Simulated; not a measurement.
# What other settings do to the phonons of Mg2C (model cell, started as antifluorite), part 2 of 3

Wanted: the effect of changed and faulty phonon settings on Mg2C (model cell, started as antifluorite).

DFT LDA, scalar-relativistic, plane waves, PAW.

So far, highest frequency on the path or at a solved wavevector (cm⁻¹): step 2 (response at finite wavevector) 582.

The structure was built from a prototype and need not be the compound's stable phase.

## (3) Test: spin polarisation on

The change under test: spin polarisation on. A non-magnetic cell should fall back to the same result. Against the base run the input also has no Raman tensors, no q mesh and Gaussian smearing of 0.05 eV.

input.yaml

```yaml
crystal:
  lattice:
    - [0.0, 2.6786068219, 2.6786068219]
    - [2.6786068219, 0.0, 2.6786068219]
    - [2.6786068219, 2.6786068219, 0.0]
  atoms:
    - { symbol: C, position: [0.0, 0.0, 0.0], spin: 1.0 }
    - { symbol: Mg, position: [0.25, 0.25, 0.25] }
    - { symbol: Mg, position: [0.75, 0.75, 0.75] }
kpoints:
  mp_grid: { grid: [8, 8, 8] }
hamiltonian:
  xc: lda
scf:
  occupations: { method: gaussian, width: 0.05 }
output:
  eigenvalues: true
  populations: true
magnetization:
  spin_polarized: true
phonons:
  method: dfpt
  dielectric: true
  rigid_motions: translations
```

Launch:

```bash
> dft run input.yaml --threads 4 --pin off --max-ram 7168MiB --backend cpu --events-out ev --progress --plain --runs-dir out
```

Numbers of over 12 decimals in the logs are rounded to 6 here.

What it wrote:

```text
[...]
Crystal: 3 atoms, lattice volume = 38.438 Å³
Basis set: ecut = 420 eV, 749 PW (Γ), exchange–correlation on 54×54×54 points (8 copies of the dense FFT grid, shifted against one another)
Bands: 17, of which v1, the nominal top of the filled ones, is band 12 counted from 1 (11 counted from 0)
Symmetry: 48 space group operations
[...]
k-points: 29 of 512
[...]
Starting moments: Σ|m| = 1 μB on 1 of 3 sites
[...]
SCF 1 converged in 12 iterations: F = -4045.589338 eV  dr2 = 3.77e-12
[...]
Bands: 16, of which v1, the nominal top of the filled ones, is band 12 counted from 1 (11 counted from 0)
k-points: 95 of 512 (irreducible under 4 space group operations, time reversal used)
[...]
Stability of the state it starts from, as read at its close in the collinear treatment: not read negative (Ritz values of 1 − χ₀K, real part plus size of imaginary part, from 0.68 to 0.74, by its mixing steps under the symmetry group of the SCF that read it); its run was given moments
iter 1 solved again at ethr=1.31e-8 eV; its pass at ethr=3.10e-3 eV (dr2=3.14e-6 eV) is discarded
SCF iter   1: F=—  HF=-4045.589338 eV  |F-HF|=—  |Δ(HF+E_count)|=         —  Δρ=1.08e-7 (↑1.08e-7 ↓1.08e-7)  dr2=5.53e-12  dr2_m=0.00e0  M=0.000 μB ∫|m|=0.000 μB  β_m=0.30  ethr=1.31e-8  ⟨swp⟩=4.3  Hψ=12255  notcnv=0
eigensolver tolerance schedule: the retry pair's looser diagonalisation over-reported the residual by 568945.94 of it (diagonalisation noise at an unbounded share of the residual, at the tolerance the schedule requests for it); recorded, not acted on — ethr = c·dr2/N_el stays at c = 1.0e-1
[...]
SCF iter   2: F=—  HF=-4045.589338 eV  |F-HF|=—  |Δ(HF+E_count)|=   7.41e-8  Δρ=3.43e-8 (↑3.43e-8 ↓3.43e-8)  dr2=9.52e-13  dr2_m=0.00e0  M=0.000 μB ∫|m|=0.000 μB  β_m=0.34  ethr=1.00e-12  ⟨swp⟩=7.8  Hψ=8208  notcnv=0
SCF iter   3: F=-4045.589338 eV  HF=-4045.589338 eV  |F-HF|=9.09e-13  |Δ(HF+E_count)|=  1.36e-12  Δρ=1.38e-8 (↑1.38e-8 ↓1.38e-8)  dr2=2.08e-13  dr2_m=0.00e0  M=0.000 μB ∫|m|=0.000 μB  ethr=1.00e-12  ⟨swp⟩=3.0  Hψ=4940  notcnv=0
SCF 2 converged in 3 iterations: F = -4045.589338 eV  dr2 = 2.08e-13
[...]
Bands: 13, of which v1, the nominal top of the filled ones, is band 12 counted from 1 (11 counted from 0)
k-points: 60 of 512 (irreducible under 12 space group operations)
[...]
Eigensolver: Dense (120 Hₖ)
SCF iter   1: F=—  HF=-4045.590933 eV  |F-HF|=—  |Δ(HF+E_count)|=         —  Δρ=1.16e-4 (↑1.16e-4 ↓1.16e-4)  dr2=3.72e-6  dr2_m=1.81e-24  M=0.000 μB ∫|m|=0.000 μB  β_m=0.30  ethr=1.00e-1
[...]
SCF iter   4: F=-4045.590935 eV  HF=-4045.590935 eV  |F-HF|=8.59e-10  |Δ(HF+E_count)|=   4.52e-8  Δρ=2.46e-6 (↑2.46e-6 ↓2.46e-6)  dr2=2.69e-9  dr2_m=1.52e-27  M=0.000 μB ∫|m|=0.000 μB  ethr=9.06e-10
SCF 1 converged in 4 iterations: F = -4045.590935 eV  dr2 = 2.69e-9
[...]
SCF converged after 3 iterations
Magnetization: 0.0000 μB (12.0000 up, 12.0000 down)
Absolute magnetization: 0.0000 μB (∫|ρ↑−ρ↓|)
[...]
Per-site moments (μB) at R_I (Å): [(0.0, 0.956893), (0.0, 0.956893), (0.0, 0.956893)]
Free energy (F): -4045.589338 eV
[...]
Internal energy: -4045.589338 eV  (E = F + TS)
E sigma→0 (E₀):  -4045.589338 eV
Fermi energy:    8.226538 eV
[...]
--- Band table (eV; the first three rows and the last of 190) ---
  k-point 0 ↑: bands = [... 8 lower, -2.8906, 7.8436, 7.8436, 7.8436, 9.6456, 14.5414, 14.5414, 14.5414]
  k-point 1 ↑: bands = [... 8 lower, -2.7151, 6.7255, 7.7704, 7.7704, 10.4912, 14.4156, 14.7137, 14.7137]
  k-point 2 ↑: bands = [... 8 lower, -2.2261, 5.0558, 7.6109, 7.6109, 11.2624, 14.2399, 14.3895, 14.3895]
  k-point 94 ↓: bands = [... 8 lower, -0.6452, 4.7210, 4.7210, 5.3664, 11.1042, 14.2297, 14.9361, 14.9361]
[...]
ASR residual: 2.245e-5 → 0.000e0 eV/Å²; symmetrization residual: 4.939e-7 eV/Å²
  ASR residual per site (eV/Å²): 3.82e-6 2.25e-5 2.25e-5
  Γ frequencies (cm⁻¹): 0.00 0.00 0.00 382.58 382.58 382.58 421.17 421.17 421.17
  ε∞ (high-frequency dielectric tensor):
        8.401921     0.000000    -0.000000
        0.000000     8.401921    -0.000000
       -0.000000    -0.000000     8.401921
  ε⁰ (static dielectric tensor: ions relaxed, cell fixed):
       16.051600     0.000000    -0.000000
        0.000000    16.051600    -0.000000
       -0.000000    -0.000000    16.051600
  ε⁰ − ε∞ (ionic part):
        7.649680     0.000000    -0.000000
        0.000000     7.649680    -0.000000
       -0.000000    -0.000000     7.649680
[...]
Born effective charges Z* (e; rows j = field, columns β = displacement):
    site 0:
        -3.19511   -0.00000   -0.00000
        -0.00000   -3.19511    0.00000
         0.00000   -0.00000   -3.19511
    site 1:
         1.59755    0.00000    0.00000
         0.00000    1.59755   -0.00000
         0.00000    0.00000    1.59755
    site 2:
         1.59755   -0.00000    0.00000
         0.00000    1.59755   -0.00000
        -0.00000    0.00000    1.59755
  Z* charge neutrality: 6.355e-4 e pre-enforcement
  solved inside a basis spanned on kpoints, on 8×8×8 k-points, its susceptibility summed on 12×12×12: ε∞ is read to err by 2.5e-2, Z* by 1.2e-2 e (field_mesh: kpoints solves on kpoints); Z* is corrected for what the basis lacks
  optical modes at Γ without the LO–TO term, one row a degenerate level:
      ω (cm⁻¹)  modes    IR ((D/Å)²/amu)
        382.58      3             0.0000
        421.17      3            73.3622
  optical modes at Γ + LO–TO along q̂ = [1.0000, 0.0000, 0.0000]:
      ω (cm⁻¹)  modes    IR ((D/Å)²/amu)
        382.58      3             0.0000
        421.17      2            48.9081
        582.14      1            24.4541
  optical modes at Γ + LO–TO along q̂ = [0.0000, 1.0000, 0.0000]:
      ω (cm⁻¹)  modes    IR ((D/Å)²/amu)
        382.58      3             0.0000
        421.17      2            48.9081
        582.14      1            24.4541
  optical modes at Γ + LO–TO along q̂ = [0.0000, 0.0000, 1.0000]:
      ω (cm⁻¹)  modes    IR ((D/Å)²/amu)
        382.58      3             0.0000
        421.17      2            48.9081
        582.14      1            24.4541
--- Löwdin populations: 3 sites ---
  site symbol       q [e]    m [muB]
     0      C      6.2249     0.0000
     1     Mg      8.6907     0.0000
     2     Mg      8.6907     0.0000
  spilling = 0.016406 (of n_electrons = 24.000000)
```

It took 23 s on 4 threads of Arm Neoverse V2, shared host; peak memory 0.72 GiB; 86 s of CPU time.

Numbers from this step:

- gap by spin: 0.7658, 0.7658 eV
- sum-rule residual before enforcement: 2.25e-5 eV/Å²
- miss of the charge sum rule: 6.36e-4 e
- estimated error of the dielectric tensor: 0.02510
- estimated error of the Born charges: 0.01158 e

Without the LO-TO term. Patterns of degenerate modes are one choice out of their space. Modes at Γ, with each element's share of the kinetic energy:

| mode | frequency (cm⁻¹) | symmetry | C % | Mg % |
| --- | --- | --- | --- | --- |
| 1 | 0.0 | acoustic | 20 | 80 |
| 2 | 0.0 | acoustic | 20 | 80 |
| 3 | 0.0 | acoustic | 20 | 80 |
| 4 | 382.6 | T2g | 0 | 100 |
| 5 | 382.6 | T2g | 0 | 100 |
| 6 | 382.6 | T2g | 0 | 100 |
| 7 | 421.2 | T1u | 80 | 20 |
| 8 | 421.2 | T1u | 80 | 20 |
| 9 | 421.2 | T1u | 80 | 20 |

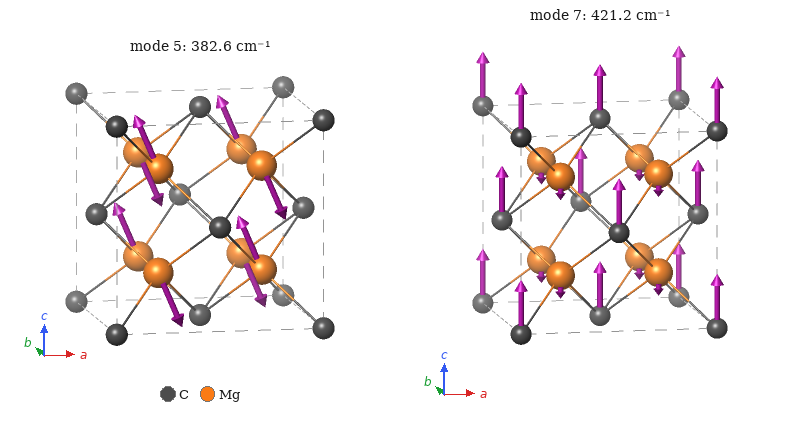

Displacement patterns of modes 5 and 7 at Γ; arrows are exaggerated. Some periodic images of atoms are drawn too.

With spin polarisation on the modes at Γ move by less than 0.1 cm⁻¹.

The log warns of the k mesh: “the force constants stand on the 8×8×8 k-mesh, whose period is 12.02 times the interband length at k = (0.0000, 0.0000, 0.0000) (spin ↑), direct gap 1.802 eV, under 14: take them and everything formed from them as unconverged”.

## (4) Test: a typed displacement of 0.002 Å

The change under test: a typed displacement of 0.002 Å. A short step drowns in force noise and a long one picks up anharmonic terms. Against the base run the input also has finite displacements, to which this key belongs, in place of linear response, in a 2×2×2 supercell and no Raman tensors.

input.yaml

```yaml
crystal:
  lattice:
    - [0.0, 2.6786068219, 2.6786068219]
    - [2.6786068219, 0.0, 2.6786068219]
    - [2.6786068219, 2.6786068219, 0.0]
  atoms:
    - { symbol: C, position: [0.0, 0.0, 0.0] }
    - { symbol: Mg, position: [0.25, 0.25, 0.25] }
    - { symbol: Mg, position: [0.75, 0.75, 0.75] }
kpoints:
  mp_grid: { grid: [8, 8, 8] }
hamiltonian:
  xc: lda
scf:
  occupations: { method: fixed }
output:
  eigenvalues: true
phonons:
  method: fd
  dielectric: true
  rigid_motions: translations
  supercell: [2, 2, 2]
  temperatures: { t_max: 1000, t_step: 50 }
  qpath:
    path:
      - [[0.0, 0.0, 0.0], [0.5, 0.0, 0.5], [0.625, 0.25, 0.625]]
      - [[0.375, 0.375, 0.75], [0.0, 0.0, 0.0], [0.5, 0.5, 0.5], [0.5, 0.25, 0.75], [0.5, 0.0, 0.5]]
    npoints: 10
  amplitude: 0.002
```

What it wrote:

```text
[...]
Crystal: 24 atoms, lattice volume = 307.501 Å³
Basis set: ecut = 420 eV, 5985 PW (Γ)
Bands: 120, of which v1, the nominal top of the filled ones, is band 96 counted from 1 (95 counted from 0)
Symmetry: 384 space group operations
k-points: 8 of 64
[...]
SCF iter   1: F=—  HF=-32364.714705 eV  |F-HF|=—  |Δ(HF+E_count)|=         —  Δρ=2.28e-8  dr2=1.80e-12  ethr=1.00e-12  ⟨swp⟩=3.0  Hψ=2380  notcnv=0
[...]
SCF iter   2: F=-32364.714705 eV  HF=-32364.714705 eV  |F-HF|=0.00e0  |Δ(HF+E_count)|=  3.64e-12  Δρ=9.88e-9  dr2=1.71e-13  ethr=1.00e-12  ⟨swp⟩=3.0  Hψ=1567  notcnv=0
SCF 1 converged in 2 iterations: F = -32364.714705 eV  dr2 = 1.71e-13
[...]
Crystal: 3 atoms, lattice volume = 38.438 Å³
Basis set: ecut = 420 eV, 749 PW (Γ), exchange–correlation on 54×54×54 points (8 copies of the dense FFT grid, shifted against one another)
Bands: 16, of which v1, the nominal top of the filled ones, is band 12 counted from 1 (11 counted from 0)
Symmetry: 48 space group operations
k-points: 59 of 512 (irreducible under 8 space group operations, time reversal used)
[...]
SCF iter   2: F=-4045.589338 eV  HF=-4045.589338 eV  |F-HF|=9.09e-13  |Δ(HF+E_count)|=   2.00e-9  Δρ=5.51e-8  dr2=5.25e-13  ethr=1.00e-12  ⟨swp⟩=6.1  Hψ=3585  notcnv=0
SCF 2 converged in 2 iterations: F = -4045.589338 eV  dr2 = 5.25e-13
[...]
Bands: 13, of which v1, the nominal top of the filled ones, is band 12 counted from 1 (11 counted from 0)
k-points: 60 of 512 (irreducible under 12 space group operations)
[...]
Eigensolver: Dense (60 Hₖ)
SCF iter   1: F=—  HF=-4045.590935 eV  |F-HF|=—  |Δ(HF+E_count)|=         —  Δρ=2.28e-4  dr2=3.65e-6  ethr=1.00e-1
[...]
SCF iter   4: F=-4045.590936 eV  HF=-4045.590936 eV  |F-HF|=6.68e-10  |Δ(HF+E_count)|=   1.04e-7  Δρ=4.34e-6  dr2=2.13e-9  ethr=1.78e-9
SCF 1 converged in 4 iterations: F = -4045.590936 eV  dr2 = 2.13e-9
[...]
Symmetry: 8 space group operations
k-points: 13 of 64 (time reversal used)
[...]
SCF iter   8: F=-32364.714687 eV  HF=-32364.714687 eV  |F-HF|=0.00e0  |Δ(HF+E_count)|=    0.00e0  Δρ=7.46e-9  dr2=1.94e-13  ethr=1.00e-12  ⟨swp⟩=4.8  Hψ=4568  notcnv=0
SCF 2 converged in 8 iterations: F = -32364.714687 eV  dr2 = 1.94e-13
Symmetry: 2 space group operations
k-points: 24 of 64 (time reversal used)
[...]
SCF iter   8: F=-32364.714687 eV  HF=-32364.714687 eV  |F-HF|=0.00e0  |Δ(HF+E_count)|=  1.09e-11  Δρ=6.62e-9  dr2=1.08e-13  ethr=1.00e-12  ⟨swp⟩=5.0  Hψ=9978  notcnv=0
SCF 3 converged in 8 iterations: F = -32364.714687 eV  dr2 = 1.08e-13
[...]
SCF converged after 2 iterations
Free energy (F): -32364.714705 eV
[...]
Internal energy: -32364.714705 eV  (E = F + TS)
E sigma→0 (E₀):  -32364.714705 eV
Fermi energy:    7.843627 eV
[...]
--- Band table (eV; the first three rows and the last of 8) ---
  k-point 0: bands = [... 92 lower, 7.4194, 7.8436, 7.8436, 7.8436, 8.6094, 8.6094, 8.6094, 9.6456, ... 20 higher]
  k-point 1: bands = [... 92 lower, 7.4719, 7.4719, 7.7704, 7.7704, 9.3039, 9.3039, 9.3039, 10.4912, ... 20 higher]
  k-point 2: bands = [... 92 lower, 7.6109, 7.6109, 7.6109, 7.6109, 10.5109, 10.5109, 10.5109, 10.5109, ... 20 higher]
  k-point 7: bands = [... 92 lower, 7.2789, 7.2789, 7.2789, 7.2789, 11.2508, 11.2508, 11.2508, 11.2508, ... 20 higher]
--- Phonons: 2 displaced members + reference (amplitude 0.002 Å, Σ member SCF iterations 16) ---
  symmetry images taken by strict's conditions (phonons.symmetry_images: auto; settled by a core's charge or kinetic-energy density on sites where symmetry forbids the force that would show it, while other sites can bear one)
  ASR residual: 4.001e-5 → 0.000e0 eV/Å²; symmetrization residual: 7.324e-6 eV/Å²
  largest component of a force at the reference: 4.6e-17 eV/Å
  ASR residual per site (eV/Å²): 4.00e-5 1.03e-5 1.03e-5
  Γ frequencies (cm⁻¹): 0.00 0.00 0.00 382.58 382.58 382.58 421.17 421.17 421.17
  Unit cell's response to a homogeneous field: 3 representative field directions (Σ response iterations 12)
  ε∞ (high-frequency dielectric tensor):
        8.402048    -0.000000    -0.000000
       -0.000000     8.402048     0.000000
       -0.000000     0.000000     8.402048
  ε⁰ (static dielectric tensor: ions relaxed, cell fixed):
       16.050048     0.000000    -0.000000
        0.000000    16.050048     0.000000
       -0.000000     0.000000    16.050048
  ε⁰ − ε∞ (ionic part):
        7.648000     0.000000    -0.000000
        0.000000     7.648000     0.000000
       -0.000000     0.000000     7.648000
[...]
Born effective charges Z* (e; rows j = field, columns β = displacement):
    site 0:
        -3.19477   -0.00000   -0.00000
        -0.00000   -3.19477    0.00000
        -0.00000   -0.00000   -3.19477
    site 1:
         1.59739   -0.00000    0.00000
         0.00000    1.59739    0.00000
         0.00000   -0.00000    1.59739
    site 2:
         1.59739    0.00000   -0.00000
         0.00000    1.59739   -0.00000
         0.00000    0.00000    1.59739
  Z* charge neutrality: 7.262e-4 e pre-enforcement
  solved inside a basis spanned on the 8×8×8 k-mesh, on 8×8×8 k-points, its susceptibility summed on 12×12×12: ε∞ is read to err by 2.5e-2, Z* by 1.2e-2 e; Z* is corrected for what the basis lacks
  optical modes at Γ without the LO–TO term, one row a degenerate level:
      ω (cm⁻¹)  modes    IR ((D/Å)²/amu)
        382.58      3             0.0000
        421.17      3            73.3468
  optical modes at Γ + LO–TO along q̂ = [1.0000, 0.0000, 0.0000]:
      ω (cm⁻¹)  modes    IR ((D/Å)²/amu)
        382.58      3             0.0000
        421.17      2            48.8979
        582.11      1            24.4489
  optical modes at Γ + LO–TO along q̂ = [0.0000, 1.0000, 0.0000]:
      ω (cm⁻¹)  modes    IR ((D/Å)²/amu)
        382.58      3             0.0000
        421.17      2            48.8979
        582.11      1            24.4489
  optical modes at Γ + LO–TO along q̂ = [0.0000, 0.0000, 1.0000]:
      ω (cm⁻¹)  modes    IR ((D/Å)²/amu)
        382.58      3             0.0000
        421.17      2            48.8979
        582.11      1            24.4489
[...]
```

Run time: 34 s. Hardware: 4 threads; peak memory 1.3 GiB.

This step gave:

```yaml
atoms_in_the_supercell: 24
sum_rule_residual_before_enforcement: 4.00e-5 eV/Å²
miss_of_the_charge_sum_rule: 7.26e-4 e
estimated_error_of_the_born_charges: 0.01162 e
mean_frequency: 344.7 cm⁻¹
debye_temperature_second_moment: 679 K
logarithmic_mean_frequency: 317.1 cm⁻¹
zero_point_energy_per_atom: 64.11 meV
heat_capacity_at_300_k: 19.66 J/(mol atoms K)
vibrational_entropy_at_300_k: 17.38 J/(mol atoms K)
```

Without the LO-TO term. Patterns of degenerate modes are one choice out of their space. The modes at Γ (shares of kinetic energy by element, %):

(Unchanged from step 3.)

With finite displacements and a typed displacement of 0.002 Å in place of linear response, the modes at Γ move by less than 0.1 cm⁻¹.

(Continued in part 3 of 3.)

[Logs are printed without paths, hosts, clocks, repeated set-up lines and the standing remarks that a program may print on its own settings, such as how far it seeks lower states.]

[Hosts, paths, dates, database ids (printed as entryN), source tags and the programs' standing remarks are cut or masked in the printed files.]
